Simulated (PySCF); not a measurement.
C2H7NSi (SMILES C/N=C/[SiH3])

The calculation's input:

```
{"job": {"kind": "nmr", "xc": "PBE0", "basis": "pcSseg-1", "pop": false}, "charge": 0, "multiplicity": 1}
C     -2.116200    -0.952300     0.157300
N     -0.883900    -0.267600     0.459100
C      0.113400    -0.658700    -0.218000
Si     1.766100     0.117500     0.174600
H     -2.897200    -0.247000    -0.061500
H     -2.473100    -1.473800     1.076200
H     -2.033900    -1.731800    -0.624200
H      0.148700    -1.483300    -0.984400
H      1.733900     0.987600     1.282500
H      2.659300    -0.964400     0.667100
H      2.284900     0.699600    -1.081800
```

Command:

```sh
OMP_NUM_THREADS=1 python probes_run.py task.json out
```

Geometry: GFN2-xTB, MD frame at 250 fs, 200 K.

Theory: PySCF, PBE0/pcSseg-1, SCF density, gas phase, non-relativistic.

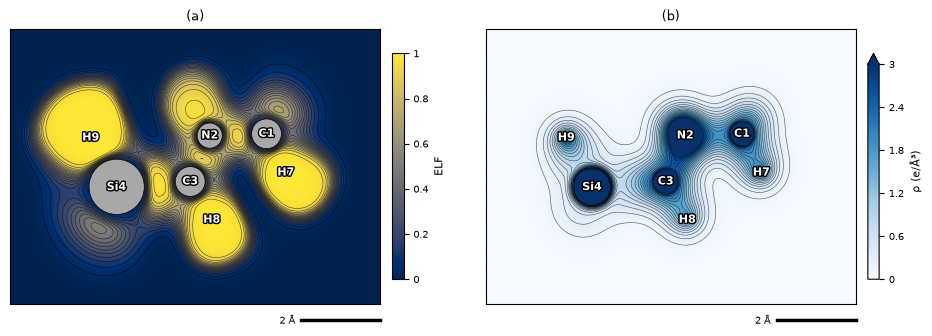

Figure 1. (a) ELF; (b) electron density on the plane of atoms C3, Si4 and H9. Grey discs cover the atomic cores in the ELF map.

### What do the fields say about this system?

- The plane passes through C, N, Si and H nuclei.
- C–N (1.27 Å): the density is about 2.8 e/Å³ at the midpoint; the ELF peaks at about 0.90 between the atoms: a multiple bond.
- C–Si (1.87 Å): the density is about 0.98 e/Å³ at the midpoint; the ELF peaks at about 1 between the atoms, as expected for a shared electron pair.
- C–N (1.44 Å): ρ at the midpoint is about 2 e/Å³; the ELF peaks at about 0.95 between the atoms, as expected for localised, covalent bonding.
- Si–H (1.41 Å): ρ at the midpoint is about 0.87 e/Å³; the ELF climbs to about 1 towards the hydrogen, as it does in any bond to H.
- The ELF also peaks beside N2, away from the bonds: lone-pair regions.

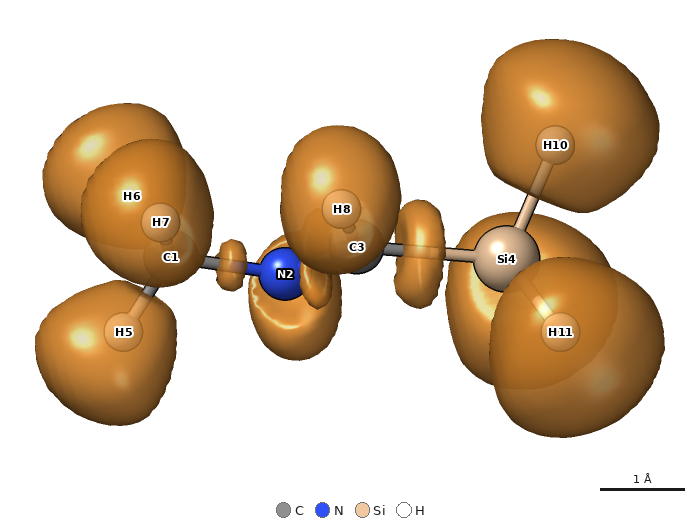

Figure 2. Isosurface of the electron localisation function at 0.85 (orange), seen from one side. Core shells and regions of very low density are left out.

### Identify the bonds, lone pairs and shells in this picture.

The surface consists of two regions between bonded C–N atoms (shared pairs), one region between bonded C–Si atoms (shared pairs), seven regions around hydrogen nuclei and one lobe on N, pointing away from the bonds (lone pairs).

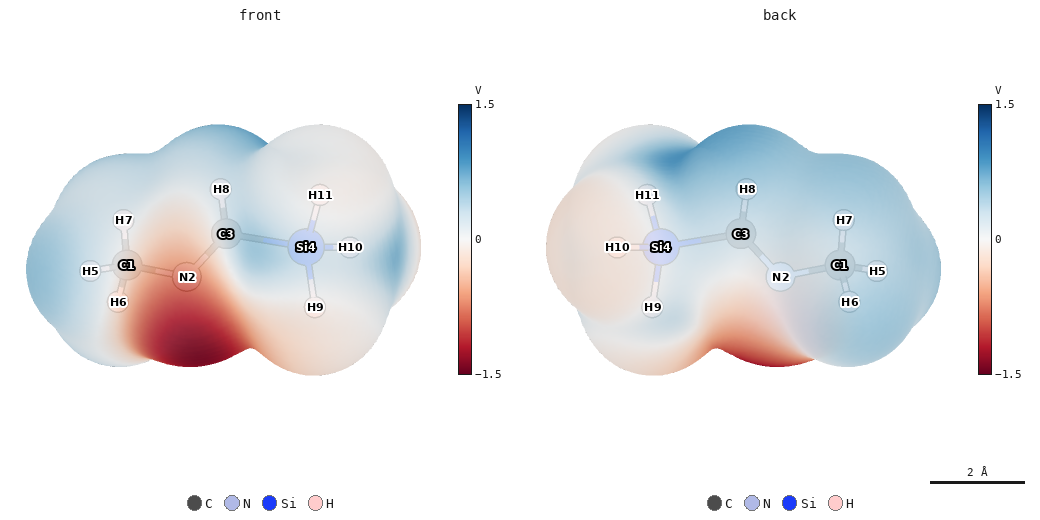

Figure 3. The electrostatic potential painted on the density surface at 0.001 e/bohr³, seen from the front and from behind; the colour scale runs from red (negative) to blue (positive).

### Where is the surface potential most negative and most positive?

The most negative region (about −1.4 V) lies over N2, the most positive (about +0.9 V) over Si4 and H8. N2 is a likely acceptor of a hydrogen bond.

### How polar is the molecule by this calculation?

Its dipole moment is 1.52 D.

Run time: the PBE0/pcSseg-1 NMR shielding run behind this (11 atoms in its input) took 8.3 s (wall time) on one thread of Arm Neoverse V1, with a peak memory of 0.49 GiB. The host was shared, so the time is rough.
